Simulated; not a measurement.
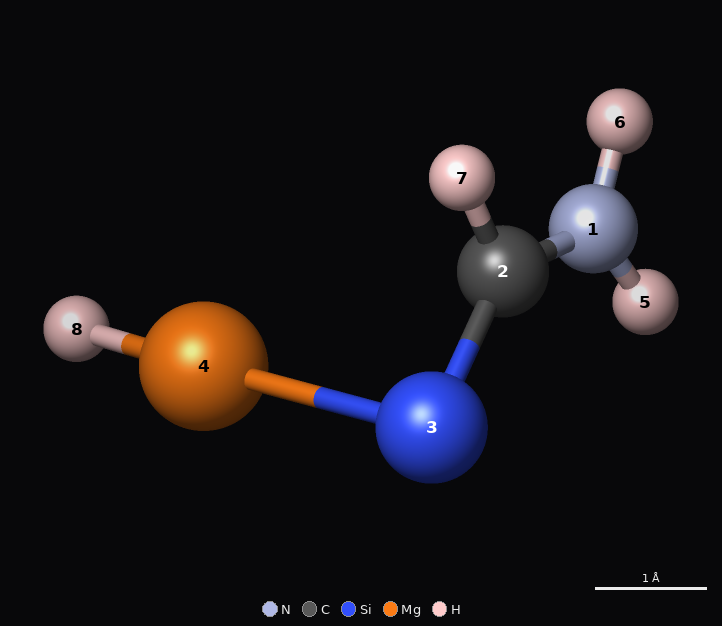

Orthographic view with a scale bar. State: charge +1, singlet. Computed geometry: PBE0-D4/def2-TZVP optimisation. No frequency run is at hand to confirm it as a minimum.

Give an XYZ file in the frame of the picture: x to the right, y up, z towards the viewer, origin at the mean of the atomic positions.

```xyz
8
CH4MgNSi
N    1.37   0.45  -0.35
C    0.55   0.06   0.61
Si  -0.09  -1.35   1.51
Mg  -2.16  -0.80  -0.20
H    1.84  -0.22  -0.94
H    1.61   1.42  -0.49
H    0.18   0.91   1.23
H   -3.31  -0.46  -1.37
```

Timing: the PBE0-D4/def2-TZVP run behind this (8 atoms in its input) took 45 s of wall time on 2 threads of Intel Xeon Platinum 8259CL. The host was shared, so the time is rough. The program was a development build.
